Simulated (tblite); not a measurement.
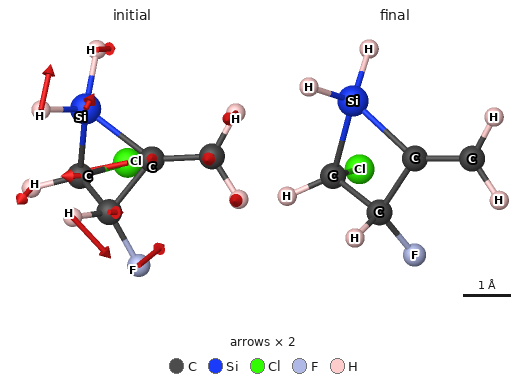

The structure of C₄H₆ClFSi before (left) and after (right) a relaxation, at one scale. The red arrows give the displacements, 2 times their true length.

A ball-and-stick model, seen at a tilt.

All numbers below come from GFN2-xTB geometry optimisation, gas phase (tblite 0.8.0). 

What changed between the two?

The atom that moves furthest after the best rigid fit is the Cl atom (0.71 Å). Largest moves by element: Cl 0.71 Å, H 0.64 Å, F 0.60 Å, C 0.30 Å, Si 0.22 Å. Some distances before and after: C–Si 1.821 → 1.893 Å, C–Si 1.874 → 1.935 Å, C–H 1.136 → 1.099 Å, C–Cl 1.758 → 1.784 Å. Bond angles that change, for instance: Si–C–H 111.4° → 124.2°, Cl–C–H 117.2° → 106.7°, F–C–H 115.2° → 106.1°. Among other motions, torsion angles change about C–C by about 20°. The energy falls by 20.1 kcal/mol in 63 geometry steps. The run took 0.74 s on 1 thread of Arm Neoverse N1, with other jobs on the host.
